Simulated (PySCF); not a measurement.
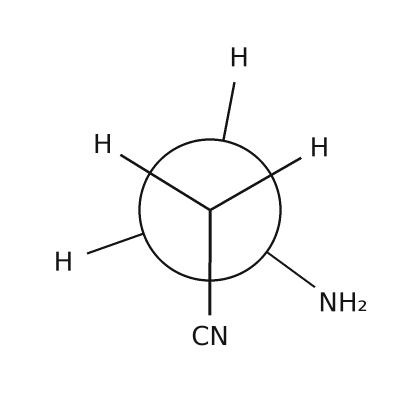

A Newman projection along the C–Ge bond, carbon in front; angles are drawn as computed, but eclipsed bonds slightly apart. The computed structure is the end point of a PBE0-D3(BJ)/def2-SVP optimisation. No frequency run is at hand to confirm it as a minimum.

> Which molecule is it?

C2H6GeN2, N#C[CH2][GeH2][NH2]

> What is the torsion angle from the front CN to the back NH2? The sign is positive where the front bond must turn clockwise to cover the back bond.

−54°, synclinal (gauche). The conformation about this bond is staggered.

Run time: the PBE0-D3(BJ)/def2-SVP geometry optimisation behind this (11 atoms in its input) needed 55 s of wall time on one thread of Arm Neoverse V1, with a peak memory of 0.47 GiB. The host was shared with other jobs.
